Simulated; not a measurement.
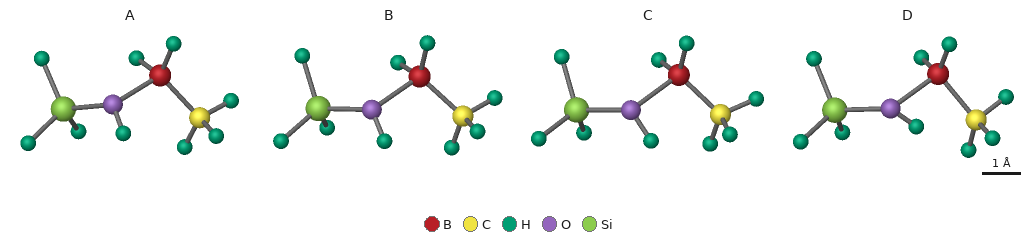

4 geometries from one relaxation of CH9BOSi (started from a transition state, displaced along its imaginary mode), in shuffled order. The picture is a ball-and-stick view, seen face on.

These are results of an electronic-structure code, RKS PBE0-D4/def2-TZVP, not measurements. (force threshold 0.005 eV/Å; at most 200 steps)

> Put them in the order of the run, from the start to the converged end.

D, C, B, A. They are steps 0, 3, 6, 16, at +1.035 eV, +0.168 eV, +0.026 eV relative to the last. The atom that moves furthest after the best rigid fit is an H atom (1.02 Å). Largest moves by element: H 1.02 Å, Si 0.18 Å, O 0.18 Å, C 0.18 Å, B 0.05 Å. Some distances before and after: B–H 1.572 → 2.242 Å, H–O 0.880 → 0.962 Å, B–O 1.706 → 1.679 Å, B–C 1.604 → 1.591 Å. Among the angles between lasting bonds that change: B–O–H 66.2° → 113.4°, B–C–H 94.6° → 109.3°, C–B–O 96.1° → 106.5°. Over 15 accepted moves (16 points after the start) the energy falls by 1.035 eV. Largest force component: 6 eV/Å at the start, 0.0023 eV/Å at the end. The line search rejected the trial step at point 10 of the run, counted from 0. The run took 74 s on 4 threads of Arm Neoverse N1 (shared host).
